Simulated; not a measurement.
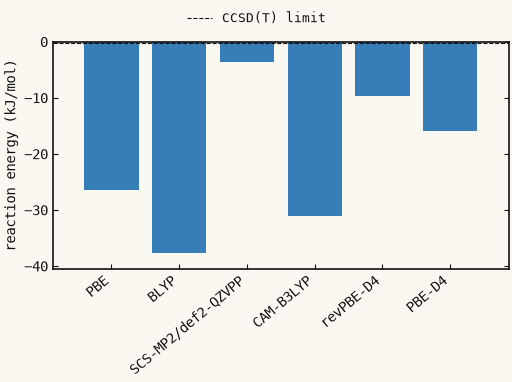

Electronic reaction energy of C₂Cl₃F₃ (FC(F)(Cl)C(F)(Cl)Cl) + HF (F) → CClF₃ (FC(F)(F)Cl) + CHCl₂F (FC(Cl)Cl) (SMILES in brackets) at several levels (functionals in def2-TZVPP unless a basis is named), isolated molecules at PBE0-D4 triple-zeta geometries, minima by their frequencies, no zero-point or thermal terms. The line is frozen-core CCSD(T) at the basis limit (MP2 extrapolated from triple and quadruple zeta, plus CCSD(T) less MP2 in a smaller set). No dispersion term is added to PBE, BLYP and CAM-B3LYP. The distance of SCS-MP2/def2-QZVPP to the limit includes basis error. The limit lies 7.8 kJ/mol from CCSD(T)/def2-TZVPP, so the line itself is uncertain by a part of that.

### Which level comes closest to the line (CCSD(T) limit), and which misses most?

Closest SCS-MP2/def2-QZVPP (−3.7 kJ/mol), against −0.3 kJ/mol; farthest BLYP (−37.6 kJ/mol).

### What range do the values span, the line included?

From −37.6 kJ/mol (BLYP) to −0.3 kJ/mol (CCSD(T) limit).

Caveats: one conformer of each flexible molecule.
